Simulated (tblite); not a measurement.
## Geometry relaxation, with input and output: C3H2F6

C3H2F6, computed with GFN2-xTB geometry optimisation, gas phase (tblite 0.8.0).

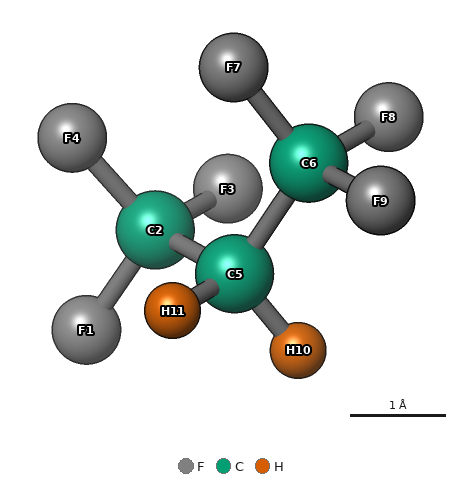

The input geometry (ball-and-stick view, seen at a tilt; atoms are numbered from 1 in the order of the input). Bond lengths as drawn: C–C 1.49 Å, C–F 1.35 to 1.37 Å and C–H 1.09 to 1.10 Å.

**Input**
```
{"job": {"kind": "relax", "xc": "GFN2-xTB", "basis": "xTB"}, "charge": 0, "multiplicity": 1}
F      2.284800    -0.022600    -0.723000
C      1.099600     0.472200    -0.256200
F      1.372900     1.002500     0.963900
F      0.721300     1.462100    -1.087700
C      0.101800    -0.634200    -0.165900
C     -1.176100    -0.067600     0.349100
F     -1.674400     0.894500    -0.452800
F     -1.027400     0.447700     1.594900
F     -2.097500    -1.051600     0.430100
H      0.459000    -1.431200     0.488700
H     -0.058600    -1.069200    -1.167000
```

The first line tells a small driver script what to run in tblite; the rest is the geometry in Å.

Run on 1 CPU thread, shared host.

Launched with:
```bash
OMP_NUM_THREADS=1 python <driver script> task.json out
```

**Log**
```
step      E/eV     max force
  0    -975.49646    1.548
  1    -975.56894    0.397
  2    -975.58472    0.394
  3    -975.60335    0.416
  4    -975.61068    0.234
  5    -975.61519    0.156
  6    -975.61804    0.120
  7    -975.62027    0.146
  8    -975.62216    0.120
  9    -975.62396    0.094
 10    -975.62559    0.125
 11    -975.62729    0.151
 12    -975.62938    0.139
 13    -975.63178    0.134
 14    -975.63346    0.100
 15    -975.63403    0.043
 16    -975.63414    0.019
 17    -975.63416    0.012
 18    -975.63418    0.010
 19    -975.63419    0.009
```

**Trajectory as extended XYZ (Å, eV, eV/Å), 20 frames, from step=0 to step=19**
```
11
Properties=species:S:1:pos:R:3:forces:R:3 step=0 energy=-975.49646
F     2.2848   -0.0226   -0.7230   -0.6100   0.5110   0.1880
C     1.0996    0.4722   -0.2562    1.4600   0.5090   0.0640
F     1.3729    1.0025    0.9639   -0.0790  -0.1090  -0.9440
F     0.7213    1.4621   -1.0877    0.4220  -0.4890   0.5570
C     0.1018   -0.6342   -0.1659    0.1200  -0.6700  -0.6950
C    -1.1761   -0.0676    0.3491   -1.0180   0.1610   0.5950
F    -1.6744    0.8945   -0.4528    0.0340  -0.4790   0.5760
F    -1.0274    0.4477    1.5949   -0.4000  -0.2350  -0.7590
F    -2.0975   -1.0516    0.4301    0.0260   0.5020   0.0770
H     0.4590   -1.4312    0.4887    0.0500   0.1020   0.1450
H    -0.0586   -1.0692   -1.1670   -0.0050   0.1960   0.1950
11
Properties=species:S:1:pos:R:3:forces:R:3 step=1 energy=-975.56894
F     2.2761   -0.0153   -0.7203    0.1400   0.2730  -0.0580
C     1.1205    0.4795   -0.2553    0.2520  -0.2710  -0.0190
F     1.3717    1.0009    0.9504    0.0930   0.1310  -0.3190
F     0.7274    1.4551   -1.0797    0.3130  -0.0780   0.2220
C     0.1035   -0.6437   -0.1758    0.0540   0.1070   0.0250
C    -1.1907   -0.0653    0.3576   -0.0020  -0.2220  -0.0090
F    -1.6739    0.8877   -0.4446   -0.1730  -0.1250   0.2920
F    -1.0331    0.4443    1.5841   -0.3240  -0.0270  -0.1960
F    -2.0971   -1.0444    0.4312   -0.3480   0.1370   0.1340
H     0.4597   -1.4298    0.4908    0.0470   0.0500   0.1030
H    -0.0587   -1.0664   -1.1642   -0.0530   0.0250  -0.1730
11
Properties=species:S:1:pos:R:3:forces:R:3 step=2 energy=-975.58472
F     2.2773   -0.0097   -0.7209    0.3510   0.1240  -0.1300
C     1.1276    0.4759   -0.2555   -0.0250  -0.2190  -0.0390
F     1.3731    1.0029    0.9432    0.1450   0.1600  -0.0820
F     0.7334    1.4529   -1.0749    0.2380   0.0230   0.0820
C     0.1047   -0.6433   -0.1767    0.0280   0.0070   0.0430
C    -1.1927   -0.0687    0.3586    0.0600  -0.1880  -0.0900
F    -1.6768    0.8847   -0.4386   -0.1970  -0.0390   0.1600
F    -1.0393    0.4434    1.5793   -0.2510   0.0140   0.0000
F    -2.1029   -1.0411    0.4336   -0.3460   0.0250   0.1140
H     0.4606   -1.4288    0.4928    0.0310   0.0570   0.0610
H    -0.0596   -1.0656   -1.1668   -0.0340   0.0360  -0.1180
11
Properties=species:S:1:pos:R:3:forces:R:3 step=3 energy=-975.60335
F     2.2875   -0.0003   -0.7249    0.3920  -0.0480  -0.1310
C     1.1361    0.4680   -0.2567   -0.1200  -0.0170  -0.0480
F     1.3785    1.0091    0.9327    0.1720   0.0960   0.1510
F     0.7465    1.4506   -1.0673    0.0940   0.1110  -0.1200
C     0.1068   -0.6447   -0.1781   -0.0330  -0.0820   0.0310
C    -1.1952   -0.0766    0.3582   -0.0240  -0.0660  -0.0670
F    -1.6849    0.8799   -0.4275   -0.1780   0.0400  -0.0450
F    -1.0528    0.4425    1.5737   -0.1090   0.0120   0.1880
F    -2.1180   -1.0366    0.4391   -0.2180  -0.0880   0.0530
H     0.4624   -1.4259    0.4966    0.0230   0.0120   0.0220
H    -0.0613   -1.0633   -1.1717    0.0000   0.0300  -0.0340
11
Properties=species:S:1:pos:R:3:forces:R:3 step=4 energy=-975.61068
F     2.2979    0.0038   -0.7287    0.2150  -0.0710  -0.0580
C     1.1398    0.4645   -0.2580   -0.0090   0.0940  -0.0390
F     1.3839    1.0133    0.9294    0.1510   0.0040   0.1390
F     0.7546    1.4509   -1.0654    0.0390   0.0900  -0.1670
C     0.1072   -0.6469   -0.1787   -0.0430  -0.0340   0.0240
C    -1.1979   -0.0813    0.3576   -0.1110   0.0210   0.0080
F    -1.6917    0.8779   -0.4227   -0.1320   0.0260  -0.1040
F    -1.0613    0.4420    1.5735   -0.0450  -0.0290   0.1730
F    -2.1285   -1.0354    0.4426   -0.0990  -0.0950   0.0140
H     0.4637   -1.4245    0.4989    0.0190  -0.0210   0.0070
H    -0.0622   -1.0616   -1.1746    0.0140   0.0150   0.0030
11
Properties=species:S:1:pos:R:3:forces:R:3 step=5 energy=-975.61519
F     2.3075    0.0056   -0.7318    0.0190  -0.0490   0.0150
C     1.1434    0.4640   -0.2595    0.0770   0.1220  -0.0220
F     1.3900    1.0158    0.9290    0.1160  -0.0630   0.0500
F     0.7607    1.4524   -1.0669    0.0320   0.0330  -0.1380
C     0.1067   -0.6483   -0.1786   -0.0280   0.0520   0.0210
C    -1.2021   -0.0838    0.3579   -0.1320   0.0620   0.0560
F    -1.6985    0.8767   -0.4212   -0.0850  -0.0150  -0.0880
F    -1.0678    0.4408    1.5759   -0.0240  -0.0650   0.0950
F    -2.1370   -1.0361    0.4451   -0.0020  -0.0630  -0.0120
H     0.4650   -1.4240    0.5006    0.0070  -0.0230  -0.0120
H    -0.0625   -1.0604   -1.1765    0.0200   0.0080   0.0350
11
Properties=species:S:1:pos:R:3:forces:R:3 step=6 energy=-975.61804
F     2.3138    0.0058   -0.7334   -0.0980  -0.0260   0.0500
C     1.1469    0.4658   -0.2608    0.0850   0.0810  -0.0060
F     1.3961    1.0161    0.9295    0.0870  -0.0780  -0.0270
F     0.7652    1.4540   -1.0705    0.0470  -0.0100  -0.0820
C     0.1060   -0.6478   -0.1780   -0.0080   0.1060   0.0220
C    -1.2071   -0.0843    0.3590   -0.0840   0.0520   0.0550
F    -1.7044    0.8756   -0.4219   -0.0560  -0.0460  -0.0410
F    -1.0725    0.4388    1.5792   -0.0320  -0.0720   0.0250
F    -2.1424   -1.0378    0.4465    0.0520  -0.0290  -0.0240
H     0.4659   -1.4242    0.5015   -0.0110   0.0070  -0.0330
H    -0.0623   -1.0594   -1.1771    0.0190   0.0150   0.0620
11
Properties=species:S:1:pos:R:3:forces:R:3 step=7 energy=-975.62027
F     2.3173    0.0053   -0.7338   -0.1360  -0.0220   0.0490
C     1.1506    0.4686   -0.2620    0.0400   0.0160   0.0050
F     1.4028    1.0150    0.9299    0.0620  -0.0520  -0.0680
F     0.7697    1.4552   -1.0751    0.0630  -0.0300  -0.0230
C     0.1052   -0.6453   -0.1768    0.0040   0.1160   0.0200
C    -1.2121   -0.0838    0.3606   -0.0090   0.0180   0.0250
F    -1.7103    0.8740   -0.4234   -0.0380  -0.0580   0.0120
F    -1.0767    0.4359    1.5827   -0.0490  -0.0550  -0.0210
F    -2.1457   -1.0398    0.4471    0.0770  -0.0100  -0.0290
H     0.4663   -1.4240    0.5013   -0.0260   0.0470  -0.0460
H    -0.0618   -1.0584   -1.1763    0.0140   0.0300   0.0750
11
Properties=species:S:1:pos:R:3:forces:R:3 step=8 energy=-975.62216
F     2.3183    0.0039   -0.7335   -0.1100  -0.0420   0.0210
C     1.1537    0.4712   -0.2630   -0.0190  -0.0380   0.0120
F     1.4098    1.0132    0.9294    0.0390  -0.0040  -0.0670
F     0.7747    1.4560   -1.0798    0.0680  -0.0270   0.0230
C     0.1045   -0.6411   -0.1754    0.0060   0.0880   0.0160
C    -1.2163   -0.0831    0.3622    0.0530  -0.0170  -0.0100
F    -1.7161    0.8717   -0.4247   -0.0280  -0.0470   0.0500
F    -1.0812    0.4326    1.5857   -0.0610  -0.0230  -0.0380
F    -2.1470   -1.0421    0.4470    0.0810  -0.0120  -0.0310
H     0.4661   -1.4228    0.5002   -0.0320   0.0770  -0.0410
H    -0.0610   -1.0568   -1.1740    0.0030   0.0440   0.0650
11
Properties=species:S:1:pos:R:3:forces:R:3 step=9 energy=-975.62396
F     2.3173    0.0014   -0.7329   -0.0490  -0.0780  -0.0200
C     1.1561    0.4732   -0.2638   -0.0590  -0.0620   0.0140
F     1.4175    1.0115    0.9280    0.0170   0.0500  -0.0380
F     0.7806    1.4564   -1.0840    0.0580  -0.0070   0.0500
C     0.1038   -0.6356   -0.1737    0.0000   0.0380   0.0080
C    -1.2193   -0.0827    0.3635    0.0780  -0.0380  -0.0340
F    -1.7224    0.8687   -0.4251   -0.0210  -0.0200   0.0680
F    -1.0867    0.4289    1.5881   -0.0610   0.0150  -0.0310
F    -2.1465   -1.0448    0.4462    0.0720  -0.0350  -0.0320
H     0.4653   -1.4201    0.4983   -0.0250   0.0850  -0.0140
H    -0.0602   -1.0544   -1.1705   -0.0100   0.0500   0.0290
11
Properties=species:S:1:pos:R:3:forces:R:3 step=10 energy=-975.62559
F     2.3153   -0.0026   -0.7327    0.0080  -0.1130  -0.0530
C     1.1574    0.4741   -0.2642   -0.0540  -0.0490   0.0120
F     1.4248    1.0109    0.9260   -0.0030   0.0860  -0.0030
F     0.7872    1.4566   -1.0870    0.0360   0.0190   0.0570
C     0.1032   -0.6298   -0.1722   -0.0070  -0.0110  -0.0020
C    -1.2209   -0.0828    0.3642    0.0570  -0.0360  -0.0340
F    -1.7285    0.8657   -0.4243   -0.0160   0.0140   0.0610
F    -1.0928    0.4259    1.5897   -0.0480   0.0440  -0.0120
F    -2.1446   -1.0480    0.4447    0.0580  -0.0680  -0.0330
H     0.4641   -1.4161    0.4965   -0.0080   0.0660   0.0280
H    -0.0597   -1.0512   -1.1667   -0.0230   0.0480  -0.0210
11
Properties=species:S:1:pos:R:3:forces:R:3 step=11 energy=-975.62729
F     2.3130   -0.0088   -0.7335    0.0390  -0.1310  -0.0650
C     1.1584    0.4744   -0.2643   -0.0110  -0.0130   0.0060
F     1.4322    1.0118    0.9237   -0.0180   0.0950   0.0230
F     0.7946    1.4571   -1.0888    0.0090   0.0410   0.0470
C     0.1024   -0.6241   -0.1707   -0.0100  -0.0470  -0.0110
C    -1.2219   -0.0835    0.3645    0.0030  -0.0170  -0.0140
F    -1.7350    0.8627   -0.4221   -0.0100   0.0430   0.0380
F    -1.1001    0.4236    1.5909   -0.0270   0.0580   0.0080
F    -2.1412   -1.0527    0.4426    0.0440  -0.0960  -0.0330
H     0.4628   -1.4108    0.4952    0.0130   0.0290   0.0710
H    -0.0597   -1.0469   -1.1634   -0.0330   0.0380  -0.0690
11
Properties=species:S:1:pos:R:3:forces:R:3 step=12 energy=-975.62938
F     2.3104   -0.0191   -0.7355    0.0400  -0.1220  -0.0530
C     1.1600    0.4745   -0.2644    0.0510   0.0300  -0.0040
F     1.4411    1.0148    0.9207   -0.0270   0.0760   0.0310
F     0.8043    1.4584   -1.0901   -0.0160   0.0530   0.0280
C     0.1013   -0.6177   -0.1691   -0.0060  -0.0630  -0.0180
C    -1.2233   -0.0846    0.3649   -0.0620   0.0130   0.0160
F    -1.7435    0.8597   -0.4185   -0.0050   0.0630   0.0050
F    -1.1099    0.4216    1.5923   -0.0010   0.0540   0.0220
F    -2.1362   -1.0604    0.4392    0.0320  -0.1090  -0.0290
H     0.4614   -1.4036    0.4952    0.0320  -0.0180   0.1060
H    -0.0603   -1.0408   -1.1607   -0.0380   0.0240  -0.1050
11
Properties=species:S:1:pos:R:3:forces:R:3 step=13 energy=-975.63178
F     2.3077   -0.0341   -0.7389    0.0140  -0.0780  -0.0180
C     1.1633    0.4750   -0.2646    0.0970   0.0590  -0.0150
F     1.4519    1.0199    0.9171   -0.0250   0.0300   0.0180
F     0.8165    1.4609   -1.0909   -0.0300   0.0490   0.0030
C     0.1000   -0.6105   -0.1674    0.0020  -0.0550  -0.0170
C    -1.2263   -0.0859    0.3657   -0.1060   0.0380   0.0400
F    -1.7544    0.8569   -0.4137   -0.0020   0.0600  -0.0240
F    -1.1226    0.4201    1.5943    0.0210   0.0310   0.0240
F    -2.1293   -1.0720    0.4344    0.0220  -0.0890  -0.0200
H     0.4603   -1.3948    0.4973    0.0400  -0.0550   0.1150
H    -0.0618   -1.0327   -1.1594   -0.0330   0.0110  -0.1060
11
Properties=species:S:1:pos:R:3:forces:R:3 step=14 energy=-975.63346
F     2.3059   -0.0473   -0.7419   -0.0120  -0.0180   0.0160
C     1.1673    0.4760   -0.2650    0.0800   0.0460  -0.0190
F     1.4601    1.0246    0.9145   -0.0130  -0.0140  -0.0040
F     0.8258    1.4638   -1.0914   -0.0240   0.0280  -0.0110
C     0.0990   -0.6057   -0.1662    0.0080  -0.0290  -0.0080
C    -1.2301   -0.0865    0.3668   -0.0830   0.0360   0.0340
F    -1.7631    0.8557   -0.4101   -0.0030   0.0340  -0.0300
F    -1.1323    0.4195    1.5962    0.0240   0.0020   0.0130
F    -2.1235   -1.0828    0.4304    0.0150  -0.0410  -0.0080
H     0.4601   -1.3887    0.5009    0.0270  -0.0520   0.0810
H    -0.0637   -1.0259   -1.1601   -0.0210   0.0090  -0.0630
11
Properties=species:S:1:pos:R:3:forces:R:3 step=15 energy=-975.63403
F     2.3055   -0.0514   -0.7427   -0.0110   0.0090   0.0210
C     1.1694    0.4768   -0.2655    0.0250   0.0140  -0.0130
F     1.4618    1.0259    0.9139   -0.0010  -0.0240  -0.0130
F     0.8277    1.4652   -1.0915   -0.0080   0.0100  -0.0110
C     0.0989   -0.6051   -0.1660    0.0060  -0.0090   0.0010
C    -1.2323   -0.0862    0.3675   -0.0250   0.0160   0.0100
F    -1.7654    0.8563   -0.4096   -0.0040   0.0090  -0.0160
F    -1.1344    0.4197    1.5970    0.0120  -0.0090   0.0020
F    -2.1216   -1.0866    0.4291    0.0090  -0.0070  -0.0010
H     0.4606   -1.3879    0.5036    0.0080  -0.0210   0.0370
H    -0.0647   -1.0239   -1.1618   -0.0100   0.0120  -0.0180
11
Properties=species:S:1:pos:R:3:forces:R:3 step=16 energy=-975.63414
F     2.3056   -0.0507   -0.7422   -0.0010   0.0100   0.0120
C     1.1696    0.4770   -0.2657   -0.0040  -0.0030  -0.0070
F     1.4609    1.0254    0.9140    0.0020  -0.0160  -0.0100
F     0.8267    1.4655   -1.0916   -0.0010   0.0020  -0.0050
C     0.0991   -0.6060   -0.1661    0.0030  -0.0030   0.0030
C    -1.2326   -0.0858    0.3676    0.0030   0.0030  -0.0030
F    -1.7648    0.8569   -0.4103   -0.0040   0.0000  -0.0030
F    -1.1333    0.4198    1.5971    0.0030  -0.0070  -0.0020
F    -2.1218   -1.0864    0.4293    0.0060   0.0020   0.0000
H     0.4609   -1.3890    0.5046   -0.0020  -0.0020   0.0160
H    -0.0649   -1.0241   -1.1626   -0.0060   0.0130   0.0000
11
Properties=species:S:1:pos:R:3:forces:R:3 step=17 energy=-975.63416
F     2.3057   -0.0501   -0.7419    0.0040   0.0060   0.0050
C     1.1695    0.4770   -0.2659   -0.0090  -0.0050  -0.0040
F     1.4606    1.0249    0.9140    0.0020  -0.0090  -0.0050
F     0.8262    1.4655   -1.0917    0.0010  -0.0010  -0.0020
C     0.0992   -0.6063   -0.1661    0.0010  -0.0010   0.0020
C    -1.2326   -0.0857    0.3675    0.0080  -0.0010  -0.0050
F    -1.7645    0.8571   -0.4106   -0.0030  -0.0030   0.0010
F    -1.1328    0.4197    1.5970    0.0010  -0.0050  -0.0030
F    -2.1218   -1.0861    0.4294    0.0040   0.0020  -0.0010
H     0.4610   -1.3894    0.5050   -0.0040   0.0050   0.0090
H    -0.0650   -1.0241   -1.1627   -0.0050   0.0110   0.0020
11
Properties=species:S:1:pos:R:3:forces:R:3 step=18 energy=-975.63418
F     2.3058   -0.0498   -0.7415    0.0070   0.0020  -0.0020
C     1.1693    0.4770   -0.2661   -0.0060  -0.0050  -0.0010
F     1.4606    1.0244    0.9138    0.0000  -0.0020   0.0010
F     0.8261    1.4656   -1.0919    0.0000  -0.0030   0.0000
C     0.0992   -0.6065   -0.1660   -0.0010   0.0000   0.0010
C    -1.2325   -0.0856    0.3674    0.0070  -0.0030  -0.0040
F    -1.7646    0.8571   -0.4107   -0.0010  -0.0030   0.0030
F    -1.1326    0.4195    1.5970    0.0010  -0.0010  -0.0020
F    -2.1216   -1.0860    0.4294    0.0020   0.0010  -0.0010
H     0.4609   -1.3894    0.5055   -0.0050   0.0080   0.0030
H    -0.0652   -1.0236   -1.1628   -0.0040   0.0070   0.0020
11
Properties=species:S:1:pos:R:3:forces:R:3 step=19 energy=-975.63419
F     2.3059   -0.0499   -0.7414    0.0060   0.0010  -0.0040
C     1.1693    0.4769   -0.2663    0.0000  -0.0020   0.0010
F     1.4609    1.0242    0.9136   -0.0020   0.0000   0.0040
F     0.8264    1.4656   -1.0920   -0.0010  -0.0040   0.0000
C     0.0992   -0.6063   -0.1659   -0.0010   0.0010  -0.0010
C    -1.2324   -0.0856    0.3673    0.0030  -0.0020  -0.0010
F    -1.7649    0.8570   -0.4106    0.0010  -0.0030   0.0020
F    -1.1328    0.4193    1.5970    0.0010   0.0000   0.0000
F    -2.1214   -1.0863    0.4293    0.0010  -0.0010  -0.0020
H     0.4607   -1.3891    0.5059   -0.0050   0.0070   0.0010
H    -0.0655   -1.0231   -1.1627   -0.0030   0.0020   0.0010
```

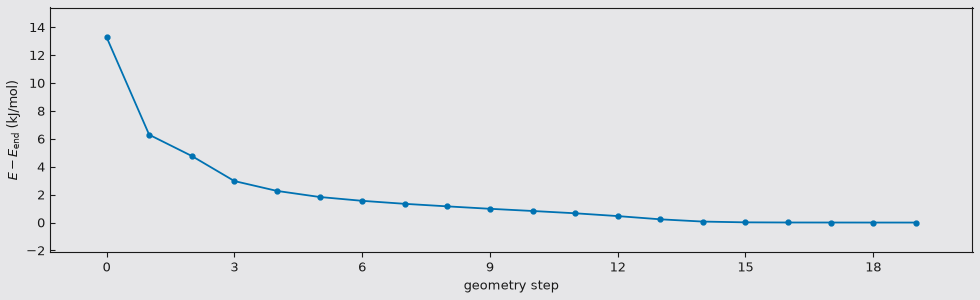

Progress of the relaxation, step by step (steps are counted from 0).

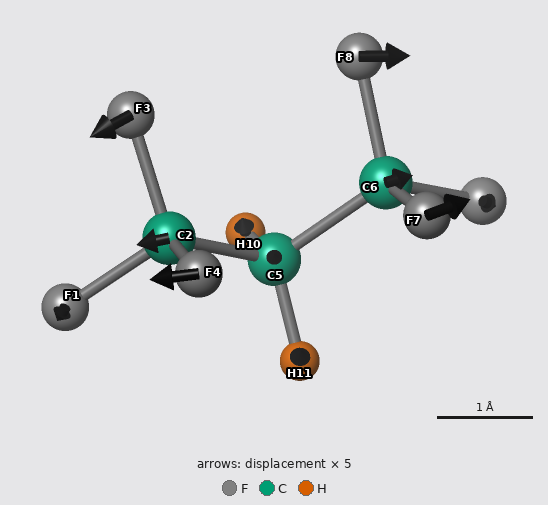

The starting structure with the displacements as black arrows, magnified 5 times (ball-and-stick view, seen at a tilt). The two geometries are laid on each other by the best rigid fit. The largest moves after the best rigid fit, 0.11 Å, are those of F4, F7 and F8. By element the largest moves are F 0.11 Å, C 0.07 Å, H 0.05 Å. Distances before and after: C2–C5 1.493 → 1.526 Å, F1–C2 1.367 → 1.340 Å, C2–F3 1.358 → 1.333 Å, C2–F4 1.347 → 1.333 Å. Among the angles that change: C2–C5–C6 108.2° → 113.1°, C2–C5–H10 111.0° → 108.5°, H10–C5–H11 107.7° → 109.7°. The energy falls by 13.3 kJ/mol in 19 geometry steps. Largest force component: 1.5 eV/Å at the start, 0.007 eV/Å at the end. (Atoms are counted from 1 in the order of the input.)

**Results in brief**

| quantity | value |
| --- | --- |
| outcome | converged |
| total energy | −975.6342 eV |
| peak memory | 0.18 GiB |

Cost: the GFN2-xTB geometry optimisation behind this (11 atoms in its input) needed 0.07 s (wall time) on one thread of Arm Neoverse V2. The machine was shared, so the time is rough.
